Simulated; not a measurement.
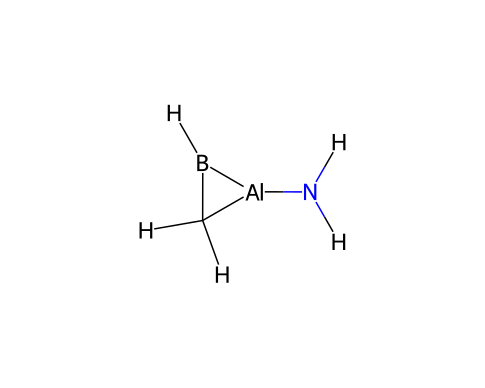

Skeletal drawing of a molecule.

**Transcribe the drawing into SMILES.**

[NH2][Al]1[BH][CH2]1

**Give the formula, hydrogens included.**

CH5AlBN.

**An optimisation with PBE0-D4/def2-TZVP gave a structure of which point group?**

C1.

The parts below concern this one geometry. Atoms keep their numbers from picture to picture. The computed structure is the end point of a PBE0-D4/def2-TZVP optimisation.

## Shape

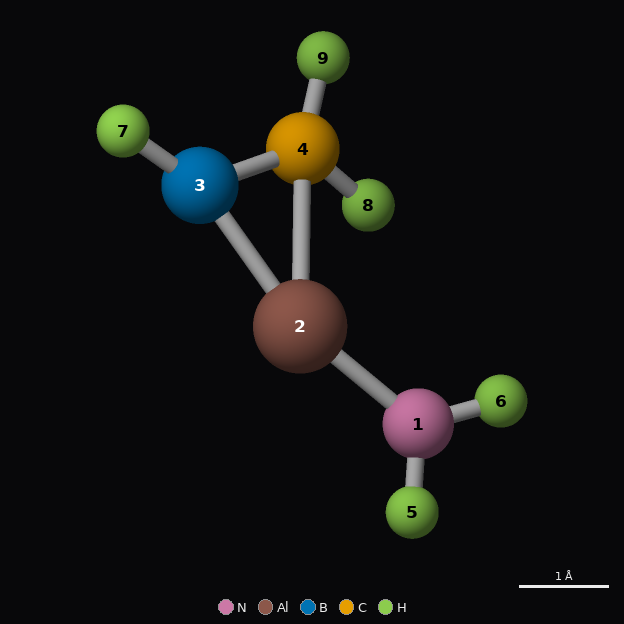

The atoms are numbered.

**How are the neighbours of atom 4 arranged?**

C4 has 4 neighbours (Al2 at 2.15, B3 at 1.46, H8 at 1.11, H9 at 1.09 Å); the arrangement is see-saw.

**What is the geometry at N1?**

N1 has 3 neighbours (Al2 at 1.77, H5 at 1.01, H6 at 1.01 Å); the arrangement is trigonal planar.

**What is the dihedral angle N1–Al2–C4–B3?**

180° in size, that is anti.

## Dipole moment

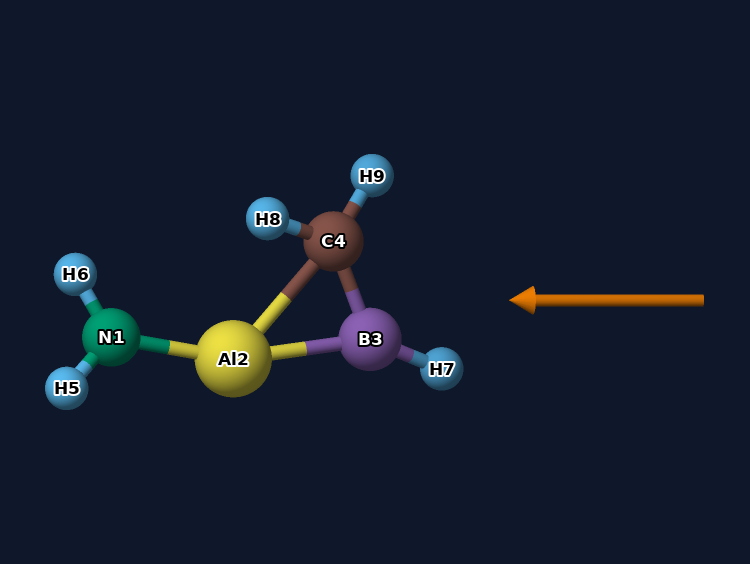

The arrow beside the molecule shows the direction of the dipole moment, from the negative to the positive end (its length means nothing). Method: RKS ωB97M-V/def2-TZVPP.

**Estimate the dipole moment.**

3.40 D; it points from the side of H7 to the side of H5 (the outermost atoms at the two ends).

## Vibrations

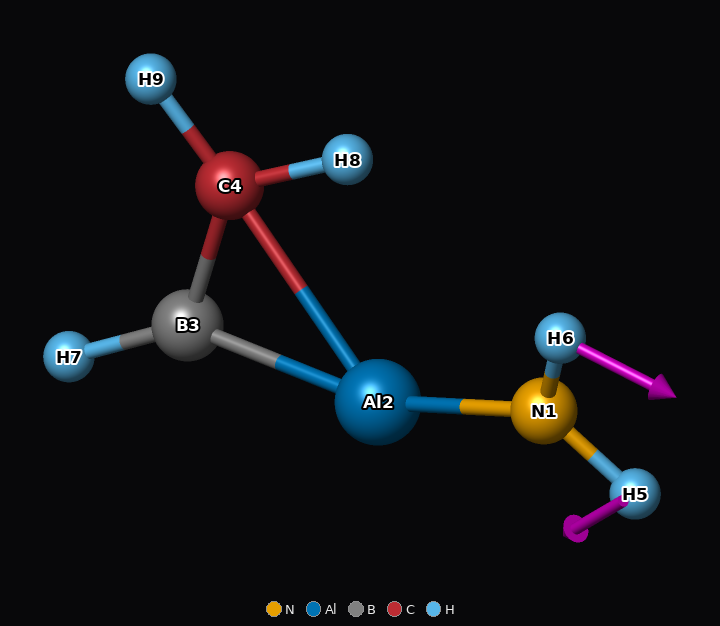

The arrows show one normal mode. Harmonic vibrations computed with RKS PBE0-D4/def2-TZVP at a stationary point of the same level.

**Describe the motion.**

Mostly Al–N–H bending.

**At what wavenumber does it lie?**

633 cm⁻¹; it is mode 8 of 21 counted from the lowest.

## Charges

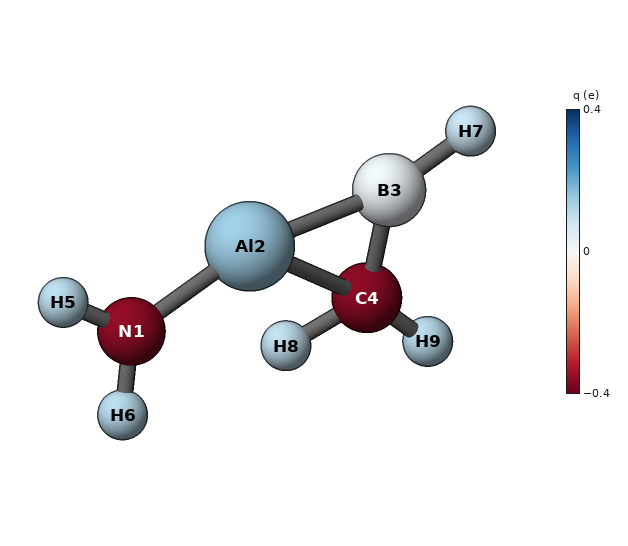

Atoms are coloured by their Mulliken charges. Level of theory: RKS ωB97M-V/def2-TZVPP.

Give the Mulliken charges atom by atom.

```tsv
atom	value (e)
N1	−0.35
Al2	0.15
B3	0.03
C4	−0.36
H5	0.11
H6	0.11
H7	0.10
H8	0.10
H9	0.12
```

Mulliken values depend strongly on the basis set and can even reverse the polarity of a bond.

Wall time of the runs with 9 atoms in the input: wB97M-V/def2-TZVPP single point, 11 s; PBE0-D4/def2-TZVP relaxation, 30 s; PBE0-D4/def2-TZVP vibrational analysis, 98 s. They ran on 2 threads of Arm Neoverse V2. Launch command: `dft run in.yaml --threads 2 --pin off --events-out ev --progress --plain --max-ram 4352MiB`. Each time covers all that its run computed. The hosts were shared, so the times are rough. The program was a development build.
